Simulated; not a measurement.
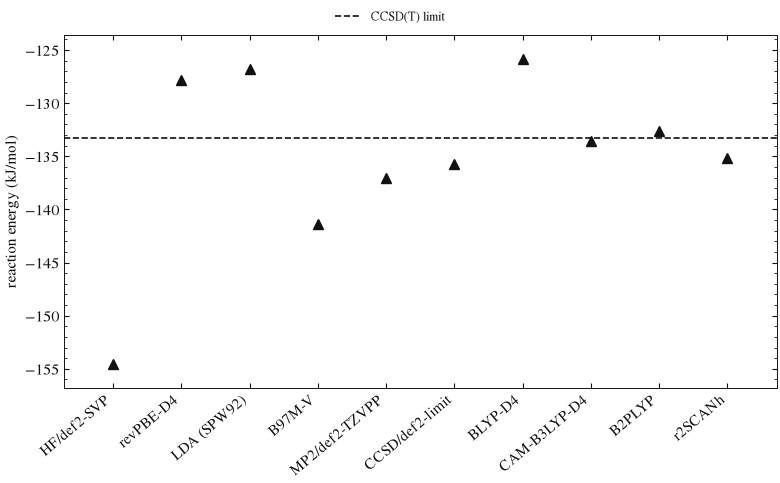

Electronic reaction energy of BSiNH₆O (NBO[SiH3]) + CH₄ClFSi (FC([SiH3])Cl) → BSiNH₅OCl (NB(Cl)O[SiH3]) + CH₅FSi (FC[SiH3]) (SMILES in brackets) at several levels (functionals in def2-TZVPP unless a basis is named), isolated molecules at PBE0-D4 triple-zeta geometries, minima by their frequencies, no zero-point or thermal terms. The line is frozen-core CCSD(T) at the basis limit (MP2 extrapolated from triple and quadruple zeta, plus CCSD(T) less MP2 in a smaller set). B2PLYP holds a correlation term that converges slowly with the basis, so part of the distance to the limit is basis error. No dispersion term is added to B2PLYP and r2SCANh. The distance of HF/def2-SVP and MP2/def2-TZVPP to the limit includes basis error.

**What range do the values span, the line included?**

From −154.5 kJ/mol (HF/def2-SVP) to −125.9 kJ/mol (BLYP-D4).

**Give the values.**

```csv
level,kJ/mol,less CCSD(T) limit
HF/def2-SVP,−154.5,−21.2
revPBE-D4,−127.9,5.4
LDA (SPW92),−126.8,6.5
B97M-V,−141.4,−8.1
MP2/def2-TZVPP,−137.1,−3.8
CCSD/def2-limit,−135.7,−2.4
BLYP-D4,−125.9,7.4
CAM-B3LYP-D4,−133.5,−0.2
B2PLYP,−132.6,0.7
r2SCANh,−135.2,−1.9
CCSD(T) limit,−133.3,0.0
```

Caveats: one conformer of each flexible molecule.
